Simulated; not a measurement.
# C2H5Br4NW: what the fields show

Input

```
crystal:
  periodic: [false, false, false]
  atoms:
    - {symbol: W, position_ang: [0.500566, 0.019770, -1.883756]}
    - {symbol: N, position_ang: [0.500111, 0.014748, -0.171804]}
    - {symbol: C, position_ang: [0.405015, 0.012191, 1.245306]}
    - {symbol: C, position_ang: [-1.047551, -0.039736, 1.709311]}
    - {symbol: H, position_ang: [0.978263, -0.856764, 1.619169]}
    - {symbol: H, position_ang: [0.913175, 0.921675, 1.616992]}
    - {symbol: H, position_ang: [-1.081202, -0.032446, 2.808626]}
    - {symbol: H, position_ang: [-1.607415, 0.828854, 1.333679]}
    - {symbol: H, position_ang: [-1.539997, -0.953707, 1.347272]}
    - {symbol: Br, position_ang: [2.921734, -0.010284, -2.441610]}
    - {symbol: Br, position_ang: [0.525351, 2.457832, -2.379059]}
    - {symbol: Br, position_ang: [-1.929742, 0.052776, -2.407840]}
    - {symbol: Br, position_ang: [0.461682, -2.414909, -2.396277]}
basis:
  gaussian: {orbitals: def2-TZVP, initial_orbitals: start.molden}
hamiltonian: {xc: pbe0, dispersion: d4}
scf: {omitted_lower_state_checks: [starts]}
output: {orbitals: {seedname: orbitals}}
```

Run with:

```sh
dft run in.yaml --threads 2 --pin off --events-out ev --progress --plain --max-ram 32768MiB --backend cuda --devices 0, --max-vram 18GiB
```

Geometry: r2SCAN-D4/def2-SVP; core potentials replace the inner electrons of W.

These are results of RKS PBE0-D4/def2-TZVP, not measurements.

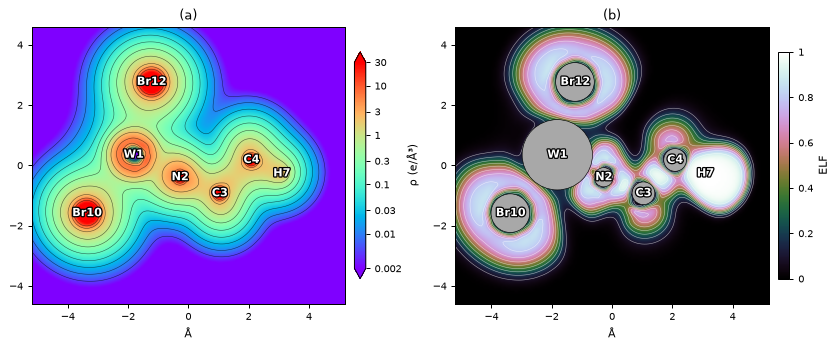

Figure 1. (a) electron density; (b) electron localisation function on the plane of atoms N2, W1 and Br12. Grey discs cover the atomic cores in the ELF map.

Q: Describe what can be read from this map.

A:
- Atoms in the plane: W, N, C, H and Br.
- C–N (1.42 Å): the density is about 2 e/Å³ at the midpoint; the ELF peaks at about 0.95 between the atoms; a covalent bond.
- C–C (1.53 Å): the density is about 1.7 e/Å³ at the midpoint; the ELF peaks at about 0.95 between the atoms: a covalent bond.
- W–N (1.71 Å): the density is about 1.7 e/Å³ at the midpoint; the ELF peaks at about 0.70 in the valence shell of N, 0.6 Å from its nucleus, and drops to about 0.30 between the two atoms.
- W–Br (2.48 Å): ρ at the midpoint is about 0.61 e/Å³; the ELF peaks at about 0.80 in the valence shell of Br, 1.0 Å from its nucleus, and is about 0.55 at the midpoint.
- C–H (1.10 Å): ρ is about 2 e/Å³ halfway; the ELF climbs to about 1 towards the hydrogen, as it does in any bond to H (a covalent bond by its length).

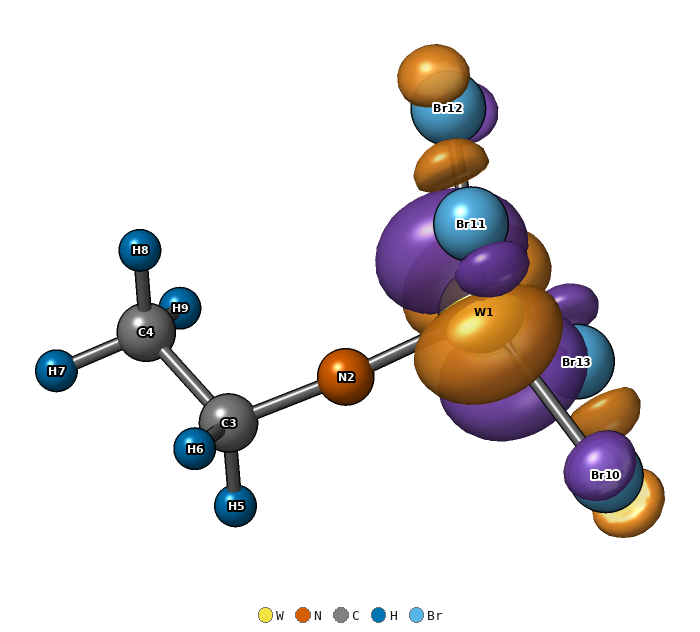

Figure 2. The LUMO at ±0.15 Å⁻³ᐟ² (orange and purple are the two phases), seen at a tilt.

Q: Describe this orbital and give its energy.

A: By Hirshfeld shares it lies mainly on W1 (about 60 %), Br11 (about 10 %), Br10 (about 10 %), Br13 (about 10 %) and Br12 (about 10 %). Its energy is −4.36 eV.

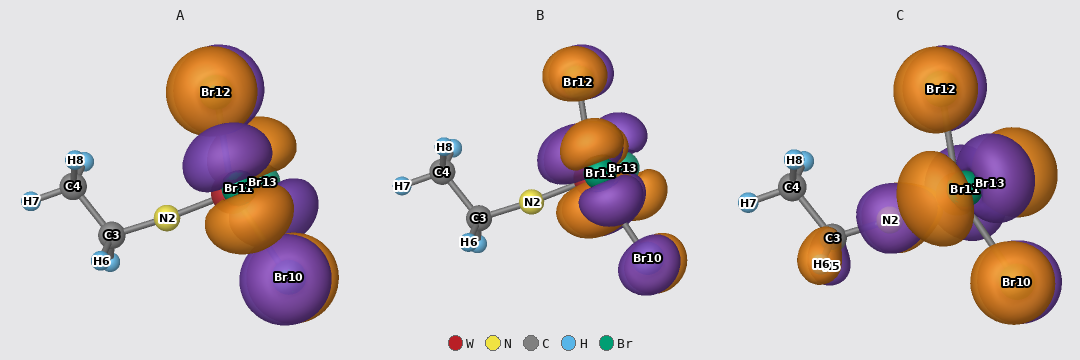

Figure 3. Three frontier orbitals at ±0.08 Å⁻³ᐟ² (orange and purple are the two phases), in no order.

Q: Order the three orbitals by energy and name them.

A: C is the HOMO−1 (−8.12 eV). By Hirshfeld shares it lies mainly on Br13 (about 25 %), Br11 (about 25 %), Br12 (about 15 %), Br10 (about 15 %) and N2 (about 10 %); largely a combination of lone pairs on Br13, Br11, Br12, Br10 and N2. A is the HOMO (−7.60 eV). Its weight (Hirshfeld) is mainly on Br10 (about 25 %), Br13 (about 25 %), Br11 (about 25 %) and Br12 (about 25 %); largely a combination of lone pairs on Br10, Br13, Br11 and Br12. B is the LUMO (−4.36 eV). By Hirshfeld shares it lies mainly on W1 (about 60 %), Br11 (about 10 %), Br10 (about 10 %), Br13 (about 10 %) and Br12 (about 10 %).

Q: What is the HOMO–LUMO gap?

A: 3.24 eV between the orbital energies.

Timing: the PBE0-D4/def2-TZVP single point behind this (13 atoms in its input) needed 16 s of wall time on one NVIDIA H100 GPU, with 2 threads of AMD EPYC 7R13. The host and GPU were shared with other jobs. The program was a development build.
